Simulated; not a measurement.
# GaAs wire along [100], 14 atoms a period, H-terminated: bands under strain, part 3 of 4

What gap, if any, does the GaAs wire along [100], 14 atoms a period, H-terminated have, and how does it change under strain?

DFT PBE, plane waves, PAW; relaxation of a wire's period (the session's first sound run).

So far, band gap (eV): step 3 (the wire at its relaxed period) 3.04.

**4. At a strained period, period over the relaxed period 0.96, k-mesh 1×1×11**

This step: DFT PBE, plane waves, PAW; relaxation at a fixed period.

The period is set to 0.96 times the relaxed one and the atoms relax within it: strain changes bond lengths and angles, which shifts the bands against each other. Against the first PBE run of this kind, the mesh along the wire has 11 points against 14.

The cell differs from the one that the last finished run ended in (c 5.852 → 5.618 Å).

The input, input.yaml:

```yaml
crystal:
  lattice:
    - [15.795, 0.0, 0.0]
    - [0.0, 15.795, 0.0]
    - [0.0, 0.0, 5.6183799366]
  atoms:
    - { symbol: Ga, position: [0.262888839, 0.65211881, 0.936699116] }
    - { symbol: Ga, position: [0.450296267, 0.457110694, 0.003312793] }
    - { symbol: Ga, position: [0.637742941, 0.642216342, 0.037378577] }
    - { symbol: H, position: [0.31815149, 0.317047772, 0.111337129] }
    - { symbol: H, position: [0.415791883, 0.784823222, 0.165578841] }
    - { symbol: H, position: [0.190658298, 0.61013498, 0.077409806] }
    - { symbol: H, position: [0.695587381, 0.706213756, 0.16893284] }
    - { symbol: As, position: [0.371455977, 0.368883824, 0.277208885] }
    - { symbol: As, position: [0.357603005, 0.715098887, 0.252384807] }
    - { symbol: As, position: [0.545572908, 0.5456273, 0.253057264] }
    - { symbol: H, position: [0.205534338, 0.500266651, 0.376624792] }
    - { symbol: H, position: [0.53266755, 0.226514041, 0.319826469] }
    - { symbol: H, position: [0.702439143, 0.400551312, 0.351865026] }
    - { symbol: H, position: [0.307792827, 0.76979183, 0.418203232] }
    - { symbol: Ga, position: [0.26466633, 0.443585709, 0.52553943] }
    - { symbol: Ga, position: [0.461477181, 0.261956883, 0.479300499] }
    - { symbol: Ga, position: [0.447170564, 0.624557752, 0.5020974] }
    - { symbol: Ga, position: [0.634112599, 0.450078283, 0.492321622] }
    - { symbol: H, position: [0.605803486, 0.764083817, 0.586074452] }
    - { symbol: H, position: [0.783875263, 0.595896767, 0.652013695] }
    - { symbol: H, position: [0.2338078, 0.376216701, 0.70311855] }
    - { symbol: H, position: [0.403213319, 0.206815752, 0.635346526] }
    - { symbol: As, position: [0.35709847, 0.543858035, 0.757727702] }
    - { symbol: As, position: [0.535998703, 0.369265953, 0.734513442] }
    - { symbol: As, position: [0.546802514, 0.714200596, 0.74110605] }
    - { symbol: As, position: [0.713590842, 0.545920216, 0.767702893] }
    - { symbol: H, position: [0.251536569, 0.728431906, 0.768351495] }
    - { symbol: H, position: [0.503203253, 0.790092305, 0.848818676] }
    - { symbol: H, position: [0.596832916, 0.321275238, 0.889715861] }
    - { symbol: H, position: [0.770410929, 0.491344515, 0.916432131] }
kpoints:
  mp_grid: { grid: [1, 1, 11] }
  band_path: { path: ["Γ", Z], npoints: 90 }
scf:
  occupations: { method: fermi_dirac, width: 0.05 }
hamiltonian:
  xc: pbe
relax:
  max_steps: 40
  f_tol: 0.02
output:
  stress: true
```

Command:

```console
dft run input.yaml --threads 4 --pin off --max-ram 16384MiB --backend cpu --events-out ev --progress --plain --runs-dir out
```

Numbers of over 12 decimals in the logs are rounded to 6 here.

The log of the run:

```text
Warning: output.stress: scf.convergence.dr2_threshold = 1e-7 eV (the SCF's general default) is looser than the 3e-9 eV advised for a printed stress (1e-10 eV for each atom of the cell: 30). What an SCF threshold leaves in a stress goes as its square root, and in the free energy as the threshold itself, and one threshold admits the most on a small cell: [figures from the program's tests cut] Every solve of this run an [...]
[...]
Crystal: 30 atoms, lattice volume = 1401.685 Å³
Basis set: ecut = 420 eV, 27403 PW (Γ), exchange–correlation on 216×216×80 points (8 copies of the dense FFT grid, shifted against one another)
Bands: 136, of which v1, the nominal top of the filled ones, is band 106 counted from 1 (105 counted from 0)
Symmetry: 1 space group operations
[...]
k-points: 6 of 11 (time reversal used)
[...]
SCF iter   1: F=—  HF=-60727.396904 eV  |F-HF|=—  |Δ(HF+E_count)|=         —  Δρ=2.04e-3  dr2=3.98e-1  ethr=1.77e-3  ⟨swp⟩=6.7  Hψ=3360  notcnv=0  defer=37
[...]
SCF iter   6: F=-60727.295611 eV  HF=-60727.295608 eV  |F-HF|=3.60e-6  |Δ(HF+E_count)|=   1.64e-5  Δρ=2.00e-5  dr2=6.27e-6  ethr=4.72e-9  ⟨swp⟩=4.5  Hψ=2661  notcnv=0
SCF 1 converged in 6 iterations: F = -60727.295611 eV  dr2 = 6.27e-6
[...]
relax step   1: F+E_penalty+E_count = -60727.29561130 eV  Δ(F+E_penalty+E_count) = +0.000e0 eV  max|allowed force component| = 3.402e-1 eV/Å  Δτ_max = 0.0000 Å  (6 SCF iters, dr2 threshold 1.00e-5 eV, accepted)
[...]
SCF iter   6: F=-60727.426315 eV  HF=-60727.426315 eV  |F-HF|=1.43e-7  |Δ(HF+E_count)|=   4.49e-6  Δρ=1.43e-5  dr2=2.97e-6  ethr=3.41e-9  ⟨swp⟩=4.0  Hψ=2658  notcnv=0
SCF 2 converged in 6 iterations: F = -60727.426315 eV  dr2 = 2.97e-6
relax step   2: F+E_penalty+E_count = -60727.42631513 eV  Δ(F+E_penalty+E_count) = -1.307e-1 eV  max|allowed force component| = 1.590e-1 eV/Å  Δτ_max = 0.1021 Å  (6 SCF iters, dr2 threshold 7.23e-6 eV, accepted)
SCF iter   1: F=—  HF=-60727.455037 eV  |F-HF|=—  |Δ(HF+E_count)|=         —  Δρ=2.56e-3  dr2=5.76e-2  ethr=2.73e-4  ⟨swp⟩=3.0  Hψ=1370  notcnv=0  defer=137
[...]
SCF iter   6: F=-60727.444043 eV  HF=-60727.444044 eV  |F-HF|=8.68e-7  |Δ(HF+E_count)|=   1.48e-6  Δρ=8.75e-6  dr2=9.77e-7  ethr=7.45e-10  ⟨swp⟩=4.0  Hψ=2658  notcnv=0
SCF 3 converged in 6 iterations: F = -60727.444043 eV  dr2 = 9.77e-7
relax step   3: F+E_penalty+E_count = -60727.44404305 eV  Δ(F+E_penalty+E_count) = -1.773e-2 eV  max|allowed force component| = 3.869e-2 eV/Å  Δτ_max = 0.0689 Å  (6 SCF iters, dr2 threshold 1.58e-6 eV, accepted)
[...]
relax step   4: F+E_penalty+E_count = -60727.44669082 eV  Δ(F+E_penalty+E_count) = -2.648e-3 eV  max|allowed force component| = 1.531e-2 eV/Å  Δτ_max = 0.0206 Å  (6 SCF iters, accepted)
[...]
relax step   5: F+E_penalty+E_count = -60727.44754613 eV  Δ(F+E_penalty+E_count) = -8.553e-4 eV  max|allowed force component| = 1.059e-2 eV/Å  Δτ_max = 0.0181 Å  (6 SCF iters, accepted)
[...]
relax step   6: F+E_penalty+E_count = -60727.44816408 eV  Δ(F+E_penalty+E_count) = -6.180e-4 eV  max|allowed force component| = 1.304e-2 eV/Å  Δτ_max = 0.0222 Å  (6 SCF iters, accepted)
SCF iter   1: F=—  HF=-60727.449133 eV  |F-HF|=—  |Δ(HF+E_count)|=         —  Δρ=7.19e-4  dr2=4.05e-3  ethr=2.00e-5  ⟨swp⟩=3.0  Hψ=1436  notcnv=0  defer=135
[...]
SCF iter   6: F=-60727.448622 eV  HF=-60727.448622 eV  |F-HF|=1.33e-8  |Δ(HF+E_count)|=   1.21e-7  Δρ=1.67e-6  dr2=5.47e-8  ethr=4.72e-11  ⟨swp⟩=4.0  Hψ=2687  notcnv=0
SCF 7 converged in 6 iterations: F = -60727.448622 eV  dr2 = 5.47e-8
relax step   7: F+E_penalty+E_count = -60727.44862205 eV  Δ(F+E_penalty+E_count) = -4.580e-4 eV  max|allowed force component| = 8.234e-3 eV/Å  Δτ_max = 0.0253 Å  (6 SCF iters, accepted)
[...]
the band table was solved once a step of the walk had ended and its energy, with any forces and stress, was formed, with the checks that follow a solve (4276 applications of the Hamiltonian). They found nothing against the state; the energy, forces and stress were not computed again (output.eigenvalues in the input reference)
[...]
SCF converged after 6 iterations
Free energy (F): -60727.448622 eV
[...]
Internal energy: -60727.448622 eV  (E = F + TS)
E sigma→0 (E₀):  -60727.448622 eV
Fermi energy:    -1.056560 eV
[...]
--- Forces (eV/Å), atoms counted from 1 ---
  atom   1  Ga    -0.00225952    -0.00145749    -0.00086030
  atom   2  Ga     0.00164908     0.00071179    -0.00458886
  atom   3  Ga    -0.00237546    -0.00538878     0.00445133
  atom   4  H      0.00059704    -0.00284893    -0.00195041
  atom   5  H     -0.00266848    -0.00320967    -0.00160773
  atom   6  H     -0.00020582     0.00251986    -0.00072936
  atom   7  H      0.00035445     0.00174036     0.00164402
  atom   8  As    -0.00036191     0.00762046    -0.00367041
  atom   9  As     0.00060914    -0.00168080     0.00023210
  atom  10  As    -0.00158522    -0.00275320     0.00036510
  atom  11  H     -0.00474920     0.00174701    -0.00124927
  atom  12  H      0.00441449    -0.00089077    -0.00392707
  atom  13  H     -0.00000119    -0.00081804    -0.00132955
  atom  14  H      0.00196730     0.00284508     0.00000853
  atom  15  Ga     0.00299340     0.00064053     0.00393954
  atom  16  Ga    -0.00121082     0.00473470     0.00502697
  atom  17  Ga    -0.00470351    -0.00063753     0.00823399
  atom  18  Ga    -0.00149985     0.00170512    -0.00603025
  atom  19  H      0.00120467    -0.00066983    -0.00002448
  atom  20  H      0.00304876     0.00171183    -0.00047357
  atom  21  H      0.00103702    -0.00517625     0.00160769
  atom  22  H     -0.00282760    -0.00426518     0.00033945
  atom  23  As     0.00716445    -0.00270014     0.00110215
  atom  24  As    -0.00464035     0.00234592     0.00603571
  atom  25  As    -0.00178344     0.00113501     0.00078070
  atom  26  As    -0.00342278     0.00287551    -0.00192180
  atom  27  H      0.00232889     0.00172020    -0.00093250
  atom  28  H      0.00168494     0.00270177    -0.00577419
  atom  29  H      0.00080676    -0.00256081    -0.00044839
  atom  30  H      0.00440990    -0.00174861     0.00174841
  max |Σ_I F_I| component: 5.09e-5 eV/Å
--- Stress (GPa, compression-positive) ---
       -0.007481       0.001697      -0.000268
        0.001697      -0.007660      -0.000570
       -0.000268      -0.000570       0.267391
  P = ⅓ Tr σ = 0.0841 GPa (0.841 kbar)
--- Band table (eV; the first three rows and the last of 6) ---
  k-point 0: bands = [... 102 lower, -3.0147, -2.7419, -2.6545, -2.5889, 0.5428, 0.6669, 0.8849, 0.9768, ... 26 higher]
  k-point 1: bands = [... 102 lower, -3.0302, -2.7634, -2.6668, -2.5917, 0.5599, 0.6794, 0.8631, 1.0018, ... 26 higher]
  k-point 2: bands = [... 102 lower, -3.0688, -2.8142, -2.7008, -2.6038, 0.5450, 0.7189, 0.8307, 1.0036, ... 26 higher]
  k-point 5: bands = [... 102 lower, -3.1310, -2.9174, -2.8295, -2.7542, 0.4678, 0.5867, 0.7605, 0.9662, ... 26 higher]
--- Relaxed structure (7 steps of the walk, 7 accepted, 0 SCFs on fresh bases) ---
  F+E_penalty+E_count = -60727.44862205 eV   max|allowed force component| = 8.234e-3 eV/Å
  atoms:
    - { symbol: Ga, position: [0.257695, 0.652890, 0.939451] }
    - { symbol: Ga, position: [0.448840, 0.457209, 0.00440753] }
    - { symbol: Ga, position: [0.640644, 0.643347, 0.039502] }
    - { symbol: H, position: [0.319505, 0.315448, 0.097970] }
    - { symbol: H, position: [0.415104, 0.787632, 0.147408] }
    - { symbol: H, position: [0.188171, 0.612001, 0.097924] }
    - { symbol: H, position: [0.698114, 0.705016, 0.185786] }
    - { symbol: As, position: [0.370440, 0.365279, 0.280704] }
    - { symbol: As, position: [0.356705, 0.720048, 0.248715] }
    - { symbol: As, position: [0.545527, 0.546885, 0.253892] }
    - { symbol: H, position: [0.201828, 0.493819, 0.362464] }
    - { symbol: H, position: [0.531555, 0.222897, 0.306999] }
    - { symbol: H, position: [0.701969, 0.400991, 0.332370] }
    - { symbol: H, position: [0.311056, 0.776989, 0.424577] }
    - { symbol: Ga, position: [0.261453, 0.441058, 0.526421] }
    - { symbol: Ga, position: [0.462610, 0.257910, 0.480897] }
    - { symbol: Ga, position: [0.445784, 0.627299, 0.503624] }
    - { symbol: Ga, position: [0.635415, 0.448779, 0.489481] }
    - { symbol: H, position: [0.606554, 0.763838, 0.566774] }
    - { symbol: H, position: [0.785986, 0.593863, 0.638036] }
    - { symbol: H, position: [0.230714, 0.377791, 0.722684] }
    - { symbol: H, position: [0.407277, 0.202480, 0.650444] }
    - { symbol: As, position: [0.353463, 0.544729, 0.758442] }
    - { symbol: As, position: [0.537243, 0.367563, 0.737173] }
    - { symbol: As, position: [0.549138, 0.717091, 0.739668] }
    - { symbol: As, position: [0.716914, 0.545158, 0.767490] }
    - { symbol: H, position: [0.242669, 0.725537, 0.754699] }
    - { symbol: H, position: [0.510493, 0.794930, 0.855809] }
    - { symbol: H, position: [0.596271, 0.322657, 0.910536] }
    - { symbol: H, position: [0.774645, 0.492846, 0.925653] }
```

Wall time 11 min (4 threads of Arm Neoverse V1, shared host); peak memory 9.5 GiB; 45 min of CPU time.

Relaxation path:

| step | energy less that of the first step (eV) | largest force component (eV/Å) |
| --- | --- | --- |
| 1 | 0.0000 | 0.3402 |
| 2 | -0.1307 | 0.1590 |
| 3 | -0.1484 | 0.0387 |
| 4 | -0.1511 | 0.0153 |
| 5 | -0.1519 | 0.0106 |
| 6 | -0.1526 | 0.0130 |
| 7 | -0.1530 | 0.0082 |

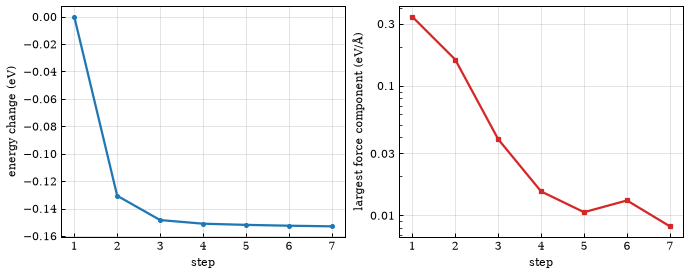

Energy and largest force along the relaxation.

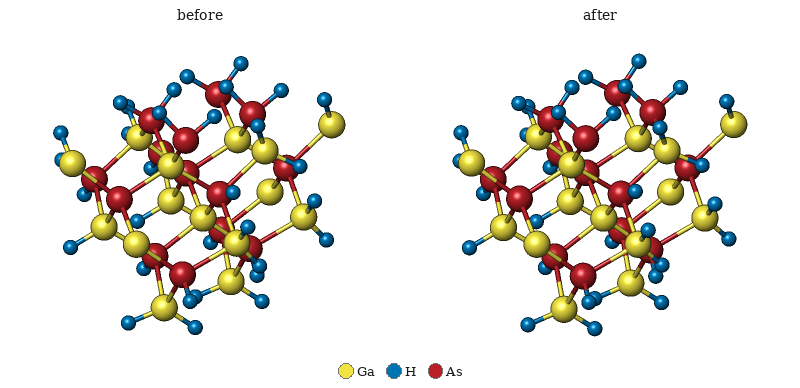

Before and after, at one scale. Bonds to atoms that aren't drawn are left out.

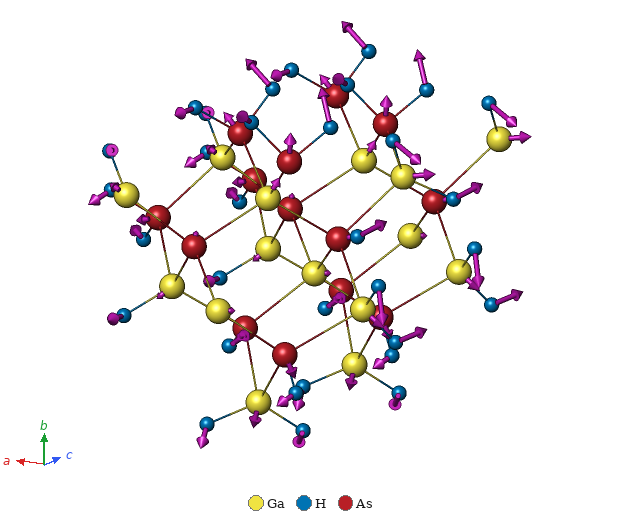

Displacements in the relaxation, exaggerated; the longest in the cell stands for 0.17 Å. Bonds to atoms that aren't drawn are left out. 1×1×2 cells are drawn. Some periodic images of atoms are drawn too.

The atoms that moved most (Å):

| atom | dx | dy | dz | length |
| --- | --- | --- | --- | --- |
| H27 | -0.140 | -0.046 | -0.077 | 0.166 |
| H28 | 0.115 | 0.076 | 0.039 | 0.144 |
| H11 | -0.059 | -0.102 | -0.080 | 0.142 |
| H14 | 0.052 | 0.114 | 0.036 | 0.130 |
| H22 | 0.064 | -0.068 | 0.085 | 0.127 |
| H6 | -0.039 | 0.029 | 0.115 | 0.125 |
| H21 | -0.049 | 0.025 | 0.110 | 0.123 |
| H29 | -0.009 | 0.022 | 0.117 | 0.119 |

Final coordinates:

```cif
data_structure
_symmetry_space_group_name_H-M 'P 1'
_symmetry_Int_Tables_number 1
_cell_length_a 15.7950
_cell_length_b 15.7950
_cell_length_c 5.6184
_cell_angle_alpha 90.000
_cell_angle_beta 90.000
_cell_angle_gamma 90.000
_cell_volume 1401.68
loop_
_atom_site_label
_atom_site_type_symbol
_atom_site_fract_x
_atom_site_fract_y
_atom_site_fract_z
_atom_site_occupancy
Ga1 Ga 0.25769 0.65289 0.93945 1
Ga2 Ga 0.44884 0.45721 0.00441 1
Ga3 Ga 0.64064 0.64335 0.03950 1
H4 H 0.31950 0.31545 0.09797 1
H5 H 0.41510 0.78763 0.14741 1
H6 H 0.18817 0.61200 0.09792 1
H7 H 0.69811 0.70502 0.18579 1
As8 As 0.37044 0.36528 0.28070 1
As9 As 0.35671 0.72005 0.24871 1
As10 As 0.54553 0.54689 0.25389 1
H11 H 0.20183 0.49382 0.36246 1
H12 H 0.53156 0.22290 0.30700 1
H13 H 0.70197 0.40099 0.33237 1
H14 H 0.31106 0.77699 0.42458 1
Ga15 Ga 0.26145 0.44106 0.52642 1
Ga16 Ga 0.46261 0.25791 0.48090 1
Ga17 Ga 0.44578 0.62730 0.50362 1
Ga18 Ga 0.63542 0.44878 0.48948 1
H19 H 0.60655 0.76384 0.56677 1
H20 H 0.78599 0.59386 0.63804 1
H21 H 0.23071 0.37779 0.72268 1
H22 H 0.40728 0.20248 0.65044 1
As23 As 0.35346 0.54473 0.75844 1
As24 As 0.53724 0.36756 0.73717 1
As25 As 0.54914 0.71709 0.73967 1
As26 As 0.71691 0.54516 0.76749 1
H27 H 0.24267 0.72554 0.75470 1
H28 H 0.51049 0.79493 0.85581 1
H29 H 0.59627 0.32266 0.91054 1
H30 H 0.77465 0.49285 0.92565 1
```

Numbers from this step:

| Item | Value |
| --- | --- |
| band gap | 3.052 eV |

Electronic bands along the path, in eV, zero at the Fermi level; v1 is the highest filled band, c1 the lowest empty one:

| point | v4 | v3 | v2 | v1 | c1 | c2 | c3 | c4 |
| --- | --- | --- | --- | --- | --- | --- | --- | --- |
| Γ | -1.96 | -1.69 | -1.60 | -1.53 | 1.60 | 1.72 | 1.94 | 2.03 |
| Z | -2.07 | -1.87 | -1.78 | -1.70 | 1.52 | 1.65 | 1.82 | 2.01 |

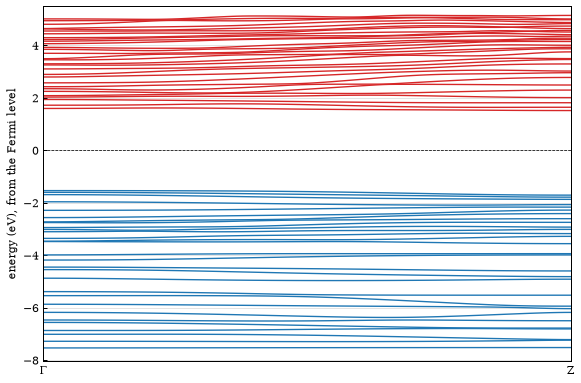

Electronic bands along the path; lines of filled and empty bands in two colours.

The gap is 3.05 eV, against 3.04 eV under PBE at the relaxed period.

**5. Strain along the wire, period over the relaxed period 0.98, k-mesh 1×1×11**

The period is set to 0.98 times the relaxed one and the atoms relax within it: strain changes bond lengths and angles, which shifts the bands against each other. Against the first PBE run of this kind, the mesh along the wire has 11 points against 14.

The cell differs from the one that the last finished run ended in (c 5.618 → 5.735 Å).

input.yaml, as its differences from that of step 4:

```diff
@@ -4,3 +4,3 @@
     - [0.0, 15.795, 0.0]
-    - [0.0, 0.0, 5.6183799366]
+    - [0.0, 0.0, 5.7354295186]
   atoms:
```

The log of the run:

```text
[...]
Crystal: 30 atoms, lattice volume = 1430.887 Å³
Basis set: ecut = 420 eV, 28011 PW (Γ), exchange–correlation on 216×216×80 points (8 copies of the dense FFT grid, shifted against one another)
Bands: 136, of which v1, the nominal top of the filled ones, is band 106 counted from 1 (105 counted from 0)
Symmetry: 1 space group operations
[...]
- { symbol: As, position: [0.355706, 0.543988, 0.758284] }
    - { symbol: As, position: [0.536853, 0.368257, 0.735181] }
    - { symbol: As, position: [0.547932, 0.715554, 0.741419] }
    - { symbol: As, position: [0.715090, 0.54574575495, 0.768468] }
    - { symbol: H, position: [0.249431, 0.727900, 0.760053] }
    - { symbol: H, position: [0.505543, 0.791762, 0.853340] }
    - { symbol: H, position: [0.596637, 0.321358, 0.898947] }
    - { symbol: H, position: [0.772014, 0.491966, 0.922106] }
[key lines of the parts left out:]
SCF converged after 5 iterations
Free energy (F): -60727.485975 eV
Fermi energy:    -1.136490 eV
P = ⅓ Tr σ = 0.0434 GPa (0.434 kbar)
```

It took 10 min on 4 threads; peak memory 9.7 GiB; 41 min of CPU time.

Relaxation path:

| step | energy less that of the first step (eV) | largest force component (eV/Å) |
| --- | --- | --- |
| 1 | 0.0000 | 0.1660 |
| 2 | -0.0307 | 0.0791 |
| 3 | -0.0360 | 0.0262 |
| 4 | -0.0366 | 0.0078 |

The atoms that moved most (Å):

| atom | dx | dy | dz | length |
| --- | --- | --- | --- | --- |
| H7 | 0.016 | -0.008 | 0.061 | 0.064 |
| H22 | 0.031 | -0.035 | 0.038 | 0.060 |
| H27 | -0.033 | -0.008 | -0.048 | 0.059 |
| H11 | -0.028 | -0.035 | -0.037 | 0.058 |
| H21 | -0.029 | 0.011 | 0.045 | 0.055 |
| H13 | 0.008 | 0.005 | -0.054 | 0.054 |
| H29 | -0.003 | 0.001 | 0.053 | 0.053 |
| H28 | 0.037 | 0.026 | 0.026 | 0.052 |

Final coordinates:

```xyz
30
Lattice="15.7950 0.0000 0.0000 0.0000 15.7950 0.0000 0.0000 0.0000 5.7354" Properties=species:S:1:pos:R:3
Ga    4.1196   10.3119    5.3673
Ga    7.1076    7.2161    0.0204
Ga   10.0954   10.1556    0.2280
H     5.0380    4.9955    0.5968
H     6.5462   12.4214    0.9115
H     2.9781    9.6665    0.4674
H    11.0031   11.1465    1.0301
As    5.8572    5.8024    1.5967
As    5.6381   11.3218    1.4414
As    8.6205    8.6219    1.4539
H     3.2180    7.8669    2.1235
H     8.4016    3.5535    1.7906
H    11.1032    6.3314    1.9645
H     4.8732   12.1870    2.4278
Ga    4.1548    6.9930    3.0147
Ga    7.2947    4.1085    2.7483
Ga    7.0589    9.8808    2.8854
Ga   10.0335    7.0966    2.8154
H     9.5723   12.0807    3.3225
H    12.4012    9.3954    3.7087
H     3.6638    5.9536    4.0777
H     6.4001    3.2316    3.6816
As    5.6184    8.5923    4.3491
As    8.4796    5.8166    4.2166
As    8.6546   11.3022    4.2524
As   11.2949    8.6201    4.4075
H     3.9398   11.4972    4.3592
H     7.9850   12.5059    4.8943
H     9.4239    5.0758    5.1558
H    12.1940    7.7706    5.2887
```

Electronic bands along the path, in eV, zero at the Fermi level; v1 is the highest filled band, c1 the lowest empty one:

| point | v4 | v3 | v2 | v1 | c1 | c2 | c3 | c4 |
| --- | --- | --- | --- | --- | --- | --- | --- | --- |
| Γ | -1.95 | -1.69 | -1.60 | -1.53 | 1.61 | 1.73 | 1.96 | 2.03 |
| Z | -2.03 | -1.87 | -1.82 | -1.72 | 1.53 | 1.65 | 1.79 | 1.99 |

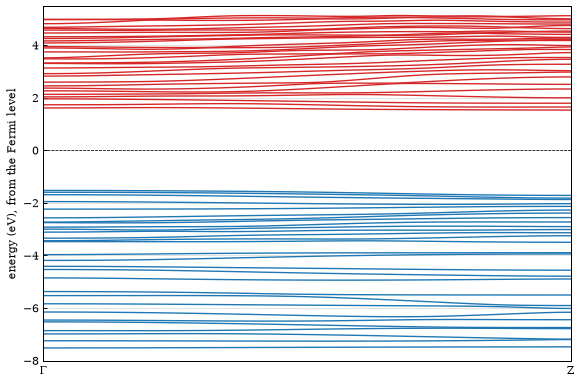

Electronic bands along the path; lines of filled and empty bands in two colours.

The gap is 3.06 eV, against 3.04 eV under PBE at the relaxed period.

(Continued in part 4 of 4.)

[Logs are printed without paths, hosts, clocks, repeated set-up lines and the standing remarks that a program may print on its own settings, such as how far it seeks lower states.]

[Hosts, paths, dates, database ids (printed as entryN), source tags and the programs' standing remarks are cut or masked in the printed files.]
